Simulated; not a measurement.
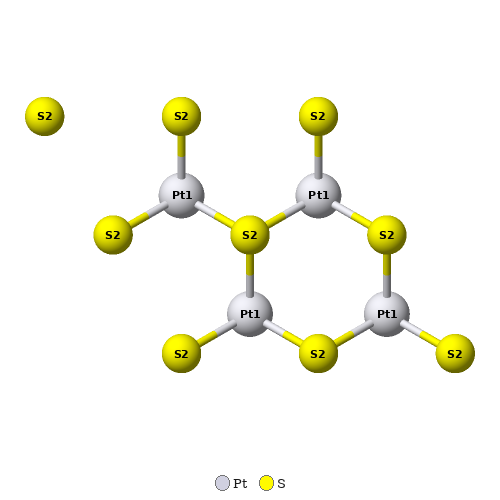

The system is C on a two-dimensional sheet of PtS₂ of the 1H type (3 atoms of substrate and one adsorbate in a 1 × 1 cell); the picture shows it without the atoms that are moved over the map. 
- C is moved over the surface cell; relaxed at each place: the height of the adsorbate's atoms; substrate rigid; the origin of the map has the adsorbate above S2.
- Places are given modulo a cell vector. The map is drawn in real space over the plane of the surface.
- Grid: 6 × 6 points; 10 points were computed and 26 follow by symmetry.
- All energies are given in eV relative to the lowest grid point.
- At some places the adsorbate sinks to or below the level of the top layer. The magnetic moment jumps between some neighbouring points. With one adsorbate in each 1 × 1 cell, its nearest image is 3.4 Å away, so neighbouring adsorbates interact.
- Theory: DFT PBE+D3(BJ), scalar-relativistic, plane waves, PAW. Settings: cutoff 420 eV, k-mesh 9×9×1, gaussian smearing 0.1 eV, spin-polarised.

Range: position of C4 along the first surface vector from 0.000 to 0.833; position of C4 along the second surface vector from 0.000 to 0.833.

> What landscape does the calculation give?

The lowest grid point is at the top site over a surface S atom, (0/6, 0/6) of the cell vectors. The highest grid point, a place at or below the level of the top layer, (2/6, 4/6) of the cell vectors, lies 0.596 eV above the lowest. At the lowest point the adsorbate has 1 S at 1.61 Å as nearest neighbours, at the highest 3 S at 1.99 Å. Its relaxed height above the top atom is 1.61 Å at the lowest and −0.21 Å at the highest point.

| second ↓, first → | 0/6 | 1/6 | 2/6 | 3/6 | 4/6 | 5/6 |
| --- | --- | --- | --- | --- | --- | --- |
| 5/6 | 0.065 | 0.297 | 0.562 | 0.562 | 0.297 | 0.065 |
| 4/6 | 0.215 | 0.562 | 0.596 | 0.562 | 0.215 | 0.075 |
| 3/6 | 0.089 | 0.562 | 0.562 | 0.089 | 0.033 | 0.033 |
| 2/6 | 0.215 | 0.297 | 0.215 | 0.033 | 0.374 | 0.033 |
| 1/6 | 0.065 | 0.065 | 0.075 | 0.033 | 0.033 | 0.075 |
| 0/6 | 0.000 | 0.065 | 0.215 | 0.089 | 0.215 | 0.065 |

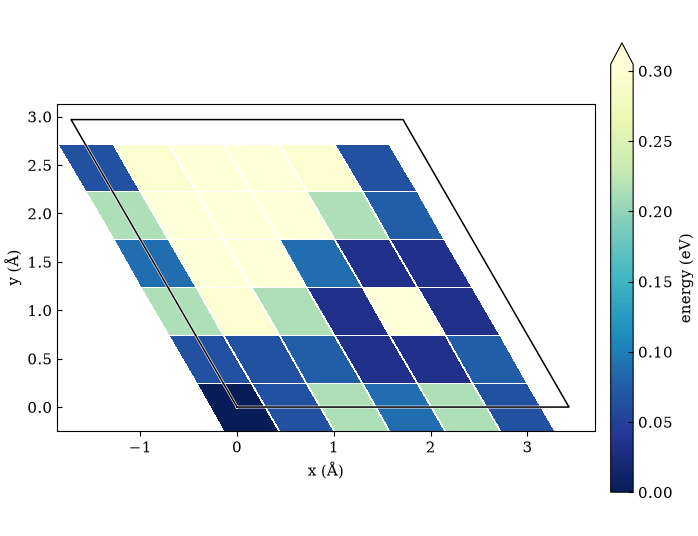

Drawn: one coloured cell a grid point, the outline of one cell of the plane, one colour for all values above the top of the scale.

Time for the 10 points that were run: 25 min on 1 thread of Intel(R) Xeon(R) Platinum 8259CL CPU @ 2.50GHz (Skylake/Cascade Lake), on a shared host.

PAW datasets: the set soft_1.
